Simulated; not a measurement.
# C on the Cu(111) surface

C atoms on one face of a Cu(111) slab of four planes, one for every four atoms of the outermost plane. The atoms were relaxed with PBE. Deeper planes are drawn paler.

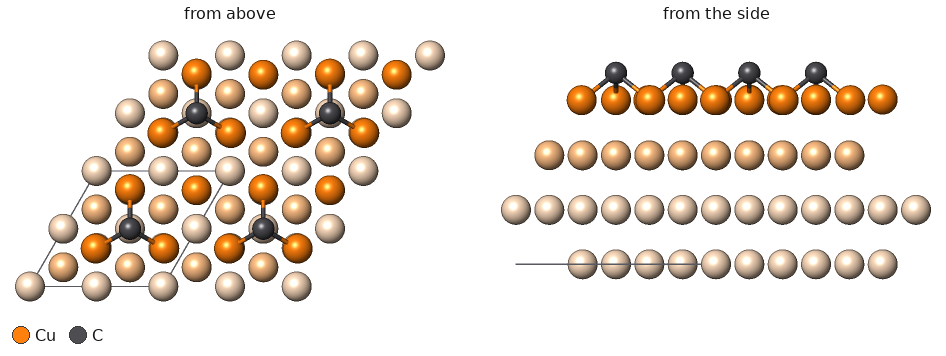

Each C sits in a hollow between three atoms, 1.04 Å above the outermost plane of Cu, with C–Cu distances of 1.84 Å. No atom of the second plane lies below it, which makes it the fcc hollow. Whether another site would be lower in energy isn't told by this run.

Run time: 3.2 min on 4 threads of Arm Neoverse V1, shared host (relaxation of atoms and DOS, PBE, Cu16C, 17 atoms, k-mesh 6×6×1, cutoff 420 eV).
